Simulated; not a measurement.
## Ti2CO2/Ti2CO2 (MXene multilayer): the gap up the ladder of methods

Aim: the gap of Ti2CO2/Ti2CO2 (MXene multilayer) at several levels of theory on one structure, with the time that each takes.

Method: density functionals, hybrids and G0W0, plane waves, PAW.

## (1) The starting structure

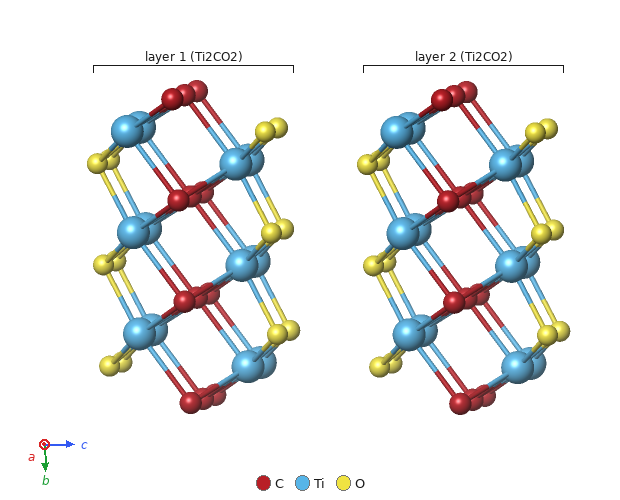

The cell as given, from the side, with the c axis across the page (carbon red, titanium blue, oxygen yellow). 2×3×1 cells are drawn. Some periodic images of atoms are drawn too.

The cell holds 10 atoms: 2 C, 4 Ti and 4 O. Cell: a = 3.012 Å, b = 3.012 Å, c = 45.700 Å, α = 90.0°, β = 90.0°, γ = 120.0°. It derives from C1O2Ti2. Regions: layer 1 (Ti2CO2), 5 atoms (1 C, 2 Ti and 2 O); layer 2 (Ti2CO2), 5 atoms (1 C, 2 Ti and 2 O). Vacuum lies along c.

The structure was relaxed with PBE-D3(BJ). At the settings of the band run the largest force is still 0.12 eV/Å. The runs that relaxed it are not among those shown. The Coulomb interaction is cut off across the vacuum.

## (2) PBE on the 9×9×1 mesh

Levels along a band path, at the cheap level, show where the edges lie and whether the meshes to come will hold them.

This step: DFT, PBE, plane waves, PAW; PAW set soft_1.

The input, input.yaml:

```yaml
crystal:
  lattice:
    - [3.0123399061, 0.0, 0.0]
    - [-1.506169953, 2.6087628835, 0.0]
    - [0.0, 0.0, 45.7]
  atoms:
    - { symbol: C, position: [0.0, 0.0, 0.4251044445] }
    - { symbol: Ti, position: [0.3333333333, 0.6666666667, 0.4535659011] }
    - { symbol: Ti, position: [0.6666666667, 0.3333333333, 0.3966586647] }
    - { symbol: O, position: [0.6666666667, 0.3333333333, 0.4733208238] }
    - { symbol: O, position: [0.3333333333, 0.6666666667, 0.3766776185] }
    - { symbol: C, position: [0.0, 0.0, 0.5748955555] }
    - { symbol: Ti, position: [0.3333333333, 0.6666666667, 0.6033413353] }
    - { symbol: Ti, position: [0.6666666667, 0.3333333333, 0.5464340989] }
    - { symbol: O, position: [0.6666666667, 0.3333333333, 0.6233223815] }
    - { symbol: O, position: [0.3333333333, 0.6666666667, 0.5266791762] }
  periodic: [true, true, false]
kpoints:
  mp_grid: { grid: [9, 9, 1] }
  band_path:
    path:
      - [0, 0, 0]
      - [0.5, 0, 0]
      - [0.3333333333333, 0.3333333333333, 0]
      - [0, 0, 0]
    npoints: 10
hamiltonian:
  xc: pbe
  pseudopotentials: { kind: paw, paw: { folder: soft_1 } }
scf:
  occupations: { method: fermi_dirac, width: 0.02 }
  n_extra_bands: 7
output:
  eigenvalues: true
  forces: true
  stress: true
  write_density: true
  write_potential: true
  elf: true
  volumetric_format: npy
```

Launch:

```console
$ dft run input.yaml --threads 3 --pin off --max-ram 92160MiB --backend cuda --events-out ev --progress --plain --runs-dir out --devices 1 --max-vram 13GiB
```

Numbers of over 12 decimals in the logs are rounded to 6 here.

The log of the run:

```text
scf.n_extra_bands = 7 over 40 filled bands (N_el = 80.0): the run solves 47 bands
GPUs: using 1 of 1 available (devices: 1).
Engine: dft, x86_64-unknown-linux-gnu
Pseudopotentials: kind: paw
Pseudopotential: C, paw, valence charge 4, recommended cutoff 420 eV (normal), soft_1/C.paw
Pseudopotential: Ti, paw, valence charge 12, recommended cutoff 420 eV (normal), soft_1/Ti.paw
Pseudopotential: O, paw, valence charge 6, recommended cutoff 420 eV (normal), soft_1/O.paw
Functional definition: PBE
  parameter kappa = 0.804
  parameter beta = 0.066725
  exchange = pbe_x(kappa = kappa, mu = beta*pi^2/3)
  correlation = pbe_c(beta = beta)
device memory: the entry about to start is reckoned to put 5.8 GiB on a device that reports 33.4 GiB free (of which the cap on the GPU budget leaves the run 13.0 GiB)
GPU FFT provider: cuFFT
GPU libraries: cuBLAS 13.8.2, cuFFT 12.4.0, cuSOLVER 12.3.4
Crystal: 10 atoms, lattice volume = 359.133 Å³
Basis set: ecut = 420 eV, 6801 PW (Γ), exchange–correlation on 48×48×640 points (8 copies of the dense FFT grid, shifted against one another)
Bands: 47, of which v1, the nominal top of the filled ones, is band 40 counted from 1 (39 counted from 0)
Symmetry: 12 space group operations
Space group: P-3m1 (ITA 164), of the structure as read, at distance tolerance 7.1e-5 Å
k-points: 12 of 81
Non-local potential: C, projectors of the file, l = 0: 2, l = 1: 2, l = 2: 1
Non-local potential: Ti, projectors of the file, l = 0: 3, l = 1: 2, l = 2: 3, l = 3: 1
Non-local potential: O, projectors of the file, l = 0: 2, l = 1: 2, l = 2: 1
PAW form: soft (Blöchl's): semilocal exchange-correlation on the pseudo side does not see the compensation charge
PAW one-centre angular grid: C, 110 points (default); XC on 64 Gauss nodes
PAW one-centre angular grid: Ti, 590 points (default); XC on 64 Gauss nodes
PAW one-centre angular grid: O, 110 points (default); XC on 64 Gauss nodes
Initial density: superposition of atomic densities (neutral atoms: chi_scale 0, normalization atom)
Initial wavefunctions: pseudopotential atomic-orbital guess
GPU buffer pool allocated for 184320 grid points (all kernels)
GPU transforms: local potential and band sums: pruned to the plane-wave sphere, on 24×24×320
Functional: x = pbe(κ = 0.804, μ = 0.219515), c = pbe(β = 0.066725)
SCF iter   1: F=—  HF=-12795.104337 eV  |F-HF|=—  |Δ(HF+E_count)|=         —  Δρ=1.20e-1  dr2=6.16e1  ethr=3.10e-3  ⟨swp⟩=9.3  Hψ=3123  notcnv=0
preconditioner: auto → Resta (q_TF=auto, 2.124 Å⁻¹)  ε∞=2.5  [insulator: Δε(μ)=2.786 eV  Ē_g=10.926 eV  σ=0.020 eV  W_gap=1.00  n_scr=30 (ndim 8)  ℏωp=13.6 eV  f_vac=0.683  D(μ)=0.00/eV (n_scr^D=0)  ε∞_Penn≈2.5  vacuum switching on, ρ_ref=8.7e-3 e/Å³]
SCF iter   2: F=—  HF=-12786.966471 eV  |F-HF|=—  |Δ(HF+E_count)|=    8.14e0  Δρ=1.14e-1  dr2=4.93e1  ethr=3.10e-3  ⟨swp⟩=6.8  Hψ=2021  notcnv=0  defer=15
preconditioner: auto → LDOS  [metal: Δε(μ)=0.022 eV  Ē_g=7.132 eV  σ=0.020 eV  W_gap=0.27  n_scr=30 (ndim 8)  ℏωp=13.6 eV  f_vac=0.686  D(μ)=4.80/eV (n_scr^D=22)  β→1.0]
SCF iter   3: F=—  HF=-12781.250998 eV  |F-HF|=—  |Δ(HF+E_count)|=    5.72e0  Δρ=2.37e-2  dr2=2.38e0  ethr=3.10e-3  ⟨swp⟩=4.9  Hψ=1643  notcnv=0  defer=9
SCF iter   4: F=—  HF=-12780.787564 eV  |F-HF|=—  |Δ(HF+E_count)|=   4.63e-1  Δρ=4.79e-3  dr2=1.16e-1  ethr=2.98e-3  ⟨swp⟩=3.3  Hψ=1232  notcnv=0  defer=15
SCF iter   5: F=—  HF=-12780.807894 eV  |F-HF|=—  |Δ(HF+E_count)|=   2.03e-2  Δρ=4.80e-3  dr2=1.29e-1  ethr=1.45e-4  ⟨swp⟩=4.8  Hψ=1584  notcnv=0  defer=18
SCF iter   6: F=—  HF=-12780.789237 eV  |F-HF|=—  |Δ(HF+E_count)|=   1.87e-2  Δρ=2.34e-3  dr2=2.05e-2  ethr=1.45e-4  ⟨swp⟩=4.2  Hψ=1001  notcnv=0  defer=18
SCF iter   7: F=—  HF=-12780.786172 eV  |F-HF|=—  |Δ(HF+E_count)|=   3.06e-3  Δρ=6.43e-4  dr2=1.51e-3  ethr=2.56e-5  ⟨swp⟩=3.8  Hψ=1391  notcnv=0  defer=13
SCF iter   8: F=—  HF=-12780.785705 eV  |F-HF|=—  |Δ(HF+E_count)|=   4.67e-4  Δρ=2.36e-4  dr2=1.47e-4  ethr=1.89e-6  ⟨swp⟩=3.4  Hψ=1336  notcnv=0  defer=13
SCF iter   9: F=—  HF=-12780.785607 eV  |F-HF|=—  |Δ(HF+E_count)|=   9.78e-5  Δρ=1.05e-4  dr2=2.10e-5  ethr=1.84e-7  ⟨swp⟩=2.8  Hψ=1102  notcnv=0  defer=13
SCF iter  10: F=—  HF=-12780.786284 eV  |F-HF|=—  |Δ(HF+E_count)|=   6.76e-4  Δρ=8.80e-5  dr2=2.19e-5  ethr=2.62e-8  ⟨swp⟩=3.4  Hψ=1318  notcnv=0  defer=13
SCF iter  11: F=—  HF=-12780.786278 eV  |F-HF|=—  |Δ(HF+E_count)|=   5.18e-6  Δρ=2.65e-5  dr2=2.24e-6  ethr=2.62e-8  ⟨swp⟩=3.7  Hψ=1227  notcnv=0  defer=13
SCF iter  12: F=—  HF=-12780.786278 eV  |F-HF|=—  |Δ(HF+E_count)|=   2.57e-7  Δρ=7.36e-6  dr2=1.80e-7  ethr=2.79e-9  ⟨swp⟩=3.8  Hψ=1349  notcnv=0  defer=13
SCF iter  13: F=-12780.786278 eV  HF=-12780.786278 eV  |F-HF|=2.05e-8  |Δ(HF+E_count)|=   1.36e-7  Δρ=1.19e-6  dr2=2.41e-9  ethr=1.25e-10  ⟨swp⟩=28.8  Hψ=6479  notcnv=0
SCF 1 converged in 13 iterations: F = -12780.786278 eV  dr2 = 2.41e-9
[...]
device memory: the entry about to start is reckoned to put 4.1 GiB on a device that reports 33.2 GiB free (of which the cap on the GPU budget leaves the run 13.0 GiB)
NSCF: frozen V_eff on 31 k-points
WARN: The output density's exchange-correlation potential varies sharply where the density is thin. Do not read a vacuum level from v_tot or v_xc, or from such a field of the output density. On a cell that repeats whose density bears no net charge and no dipole along the vacuum's axis use v_es (v_loc + v_h of the components); under efield.dipole_correction with no amplitude use v_es + v_field, which holds any externa [...]
SCF converged after 13 iterations
Free energy (F): -12780.786278 eV
Harris-Foulkes:  -12780.786278 eV  (|F-HF|=2.05e-8)
Internal energy: -12780.786137 eV  (E = F + TS)
E sigma→0 (E₀):  -12780.786208 eV
Entropy (-TS):   -0.000142 eV (-0.014 meV/atom)
Fermi energy:    -5.733469 eV
--- Per-component energies (eV) ---
  E_band       = -2074.231904
  E_kinetic    = 1966.755045
  E_local      = -525057.963370  (includes V_loc(G=0)·N_el)
  E_nonlocal   = 489.222448
  E_hartree    = 261234.564232
  E_xc         = -850.253442
  E_vxc        = -1070.249062  (∫ρ·V_xc dr)
  E_paw        = -5011.377037  (= ΣΔE_a)
  E_vpaw       = -871.125301  (= ΣTr[D̂ρ^β])
  E_aug_tail   = 0.002878  (compensation charges beyond the density's cutoff)
  E_ewald      = 254448.263109
  E_smearing   = -0.000142  (= −TS)
  E_closure    = -0.000000  (closes the sum)
  Σ components = -12780.786278   (vs F -12780.786278, Δ=0.00e0)
--- Forces (eV/Å), atoms counted from 1 ---
  atom   1  C     -0.00000000     0.00000000    -0.01440774
  atom   2  Ti     0.00000000    -0.00000000    -0.03057622
  atom   3  Ti    -0.00000000     0.00000000    -0.12026961
  atom   4  O      0.00000000    -0.00000000     0.00537598
  atom   5  O     -0.00000000     0.00000000    -0.05253637
  atom   6  C      0.00000000    -0.00000000     0.01440774
  atom   7  Ti     0.00000000    -0.00000000     0.12026961
  atom   8  Ti    -0.00000000     0.00000000     0.03057622
  atom   9  O     -0.00000000    -0.00000000     0.05253637
  atom  10  O     -0.00000000     0.00000000    -0.00537598
  max |Σ_I F_I| component: 3.70e-17 eV/Å
--- 2D stress c σ (N/m, compression-positive) ---
        5.732237      -0.000000       0.000000
       -0.000000       5.732237       0.000000
        0.000000       0.000000       0.000000
  P = ½ c Tr σ = 5.7322 N/m
--- Band table (eV; the first three rows and the last of 12) ---
  k-point 0: bands = [... 36 lower, -5.8484, -5.8484, -5.8295, -5.8295, -5.1883, -5.1883, -5.1781, -5.1781, ... 3 higher]
  k-point 1: bands = [... 36 lower, -6.8852, -6.6482, -6.5300, -6.5062, -5.0550, -4.9991, -4.5961, -4.5661, ... 3 higher]
  k-point 2: bands = [... 36 lower, -7.1758, -7.1572, -7.1015, -7.0502, -5.2661, -5.1522, -4.4165, -4.3979, ... 3 higher]
  k-point 11: bands = [... 36 lower, -8.7591, -8.7591, -8.6279, -8.6279, -4.6629, -4.6580, -4.2255, -4.2255, ... 3 higher]
```

The job ended after 7.4 s (1 × NVIDIA H100 80GB HBM3 (shared by 6 runs) with 3 threads of AMD EPYC 7R13 (Zen 3), shared host; peak memory 1.1 GiB; 12 s of CPU time).

In the SCF lines HF is the Harris–Foulkes energy and dr2 the Hartree energy of the density residual, in eV; the loop may stop once dr2 is under the threshold and the program's other checks hold. Hψ counts applications of the Hamiltonian.

This step gave:

```
filled bands                    : 40
gap                             : 0.1884 eV
valence top at                  : Γ
conduction bottom at            : M
least direct gap                : 0.6412 eV
cell height                     : 45.70 Å
thickness between outer atoms   : 11.27 Å
ionisation potential (top face) : 5.829 eV
electron affinity (top face)    : 5.641 eV
```

The gap is indirect, with the least direct gap 0.45 eV higher.

## (3) PBE+SOC on the 9×9×1 mesh

The many-body steps leave out spin-orbit coupling, so its effect is taken from a two-component run, with twice the bands.

This step: DFT, PBE with spin-orbit coupling, plane waves, PAW; PAW set soft_1.

input.yaml, as its differences from that of step 2:

```diff
@@ -20,14 +20,13 @@
   band_path:
-    path:
-      - [0, 0, 0]
-      - [0.5, 0, 0]
-      - [0.3333333333333, 0.3333333333333, 0]
-      - [0, 0, 0]
-    npoints: 10
+    path: [[0.0, 0.0, 0.0], [0.5, 0.0, 0.0], [0.3333333333, 0.3333333333, 0.0]]
+    npoints: 1
 hamiltonian:
   xc: pbe
-  pseudopotentials: { kind: paw, paw: { folder: soft_1 } }
+  pseudopotentials: { kind: paw_fr, paw: { folder: soft_1 } }
 scf:
   occupations: { method: fermi_dirac, width: 0.02 }
-  n_extra_bands: 7
+  n_extra_bands: 14
+magnetization:
+  noncollinear: true
+  spin_orbit: true
 output:
```

The log of the run:

```text
[...]
GPUs: using 1 of 1 available (devices: 1).
[...]
non-collinear run that drives no moment, with spin-orbit: no starting moment large enough to seed its density (crystal.atoms[].spin), no starting occupations that ask for one, no magnetisation constraint and no magnetic field, so the semilocal B_xc is pinned to zero
[...]
GPU FFT provider: cuFFT
GPU libraries: cuBLAS 13.8.2, cuFFT 12.4.0, cuSOLVER 12.3.4
Crystal: 10 atoms, lattice volume = 359.133 Å³
Basis set: ecut = 420 eV, 6801 PW (Γ), exchange–correlation on 48×48×640 points (8 copies of the dense FFT grid, shifted against one another)
Bands: 94, of which v1, the nominal top of the filled ones, is band 80 counted from 1 (79 counted from 0)
Symmetry: 12 space group operations + 12 with time reversal
[...]
k-points: 12 of 81
[...]
atom   6  C      0.00000000    -0.00000000     0.01435288
  atom   7  Ti     0.00000000    -0.00000000     0.12012630
  atom   8  Ti    -0.00000000     0.00000000     0.03076966
  atom   9  O      0.00000000    -0.00000000     0.05250267
  atom  10  O     -0.00000000     0.00000000    -0.00536991
  max |Σ_I F_I| component: 3.93e-17 eV/Å
--- 2D stress c σ (N/m, compression-positive) ---
        5.729543      -0.000000       0.000000
        0.000000       5.729543       0.000000
        0.000000       0.000000       0.000000
  P = ½ c Tr σ = 5.7295 N/m
--- Band table (eV; the first three rows and the last of 12) ---
  k-point 0: bands = [... 76 lower, -5.8383, -5.8383, -5.8208, -5.8208, -5.1893, -5.1893, -5.1875, -5.1875, ... 10 higher]
  k-point 1: bands = [... 76 lower, -6.5299, -6.5299, -6.5060, -6.5060, -5.0551, -5.0551, -4.9992, -4.9992, ... 10 higher]
  k-point 2: bands = [... 76 lower, -7.1007, -7.1007, -7.0498, -7.0498, -5.2661, -5.2661, -5.1523, -5.1523, ... 10 higher]
  k-point 11: bands = [... 76 lower, -8.6297, -8.6297, -8.6260, -8.6260, -4.6629, -4.6629, -4.6580, -4.6580, ... 10 higher]
[key lines of the parts left out:]
SCF converged after 14 iterations
Magnetization: |M| = 0.0000 μB,  M = (+0.0000, +0.0000, +0.0000) μB
Free energy (F): -12781.072771 eV
Fermi energy:    -5.732612 eV
```

Run time: 14 s. Hardware: 1 × NVIDIA H100 80GB HBM3 (shared by 6 runs) with 3 threads; peak memory 1.4 GiB; 16 s of CPU time.

This step gave:

```yaml
gap: 0.1798 eV
valence_top_at: Γ
conduction_bottom_at: M
least_direct_gap: 0.6315 eV
cell_height: 45.70 Å
thickness_between_outer_atoms: 11.27 Å
ionisation_potential_top_face: 5.821 eV
electron_affinity_top_face: 5.641 eV
```

The gap stands −0.01 eV against PBE.

## (4) HSE06 on the 9×9×1 mesh

The screened hybrid is the usual rung above semilocal functionals: a quarter of exact exchange, cut off beyond a few ångström.

This step: DFT, HSE06, plane waves, PAW; PAW set soft_1.

input.yaml, as its differences from that of step 3:

```diff
@@ -23,17 +23,8 @@
 hamiltonian:
-  xc: pbe
-  pseudopotentials: { kind: paw_fr, paw: { folder: soft_1 } }
+  xc: hse06
+  pseudopotentials: { kind: paw, paw: { folder: soft_1 } }
 scf:
-  occupations: { method: fermi_dirac, width: 0.02 }
-  n_extra_bands: 14
-magnetization:
-  noncollinear: true
-  spin_orbit: true
+  occupations: { method: fixed }
+  n_extra_bands: 7
 output:
   eigenvalues: true
-  forces: true
-  stress: true
-  write_density: true
-  write_potential: true
-  elf: true
-  volumetric_format: npy
```

The log of the run:

```text
[...]
GPUs: using 1 of 1 available (devices: 1).
[...]
davidson cushion auto → on  (no smearing: the cushion is to keep the highest requested band from converging to the state above it; pin scf.eigensolver.cushion to override)
[...]
GPU FFT provider: cuFFT
GPU libraries: cuBLAS 13.8.2, cuFFT 12.4.0, cuSOLVER 12.3.4
Crystal: 10 atoms, lattice volume = 359.133 Å³
Basis set: ecut = 420 eV, 6801 PW (Γ)
[...]
k-point 0: bands = [... 36 lower, -6.4020, -6.4020, -6.3830, -6.3830, -4.9149, -4.9149, -4.9061, -4.9061, ... 3 higher]
  k-point 1: bands = [... 36 lower, -7.5939, -7.4186, -7.0739, -7.0487, -4.7603, -4.7081, -4.2512, -4.2217, ... 3 higher]
  k-point 2: bands = [... 36 lower, -7.9187, -7.8744, -7.8419, -7.8220, -5.0315, -4.9175, -3.9828, -3.9612, ... 3 higher]
  k-point 11: bands = [... 36 lower, -9.8535, -9.8535, -9.7226, -9.7226, -4.2528, -4.2478, -3.7182, -3.7182, ... 3 higher]
  the weakly bound empty levels are not read free of the cell's end (exact_exchange)
[key lines of the parts left out:]
Free energy (F): -12778.427168 eV
Fermi energy:    -6.382986 eV
```

The job ended after 51 s (1 × NVIDIA H100 80GB HBM3 (shared by 6 runs) with 3 threads; peak memory 2.3 GiB; 94 s of CPU time).

This step gave:

| Item | Value |
| --- | --- |
| gap | 0.9022 eV |
| valence top at | Γ |
| conduction bottom at | M |
| least direct gap | 1.468 eV |
| ionisation potential (top face) | 6.383 eV |
| electron affinity (top face) | 5.481 eV |

The gap stands +0.71 eV against PBE.

(Part 1 of 2 ends here.)

[Paths, hosts, dates, memory and timing lines, banners, echoed tables and standing remarks are left out of the program output.]

[Logs are printed without paths, hosts, clocks, repeated set-up lines and the standing remarks that a program may print on its own settings, such as how far it seeks lower states.]

[Runs of the session that timed out or met a known fault of the program may be left out.]

[Cells called generated may have been cut or substituted from an entry of the Crystallography Open Database or the Materials Project.]

[Hosts, paths, dates, database ids (printed as entryN), source tags and the programs' standing remarks are cut or masked in the printed files.]
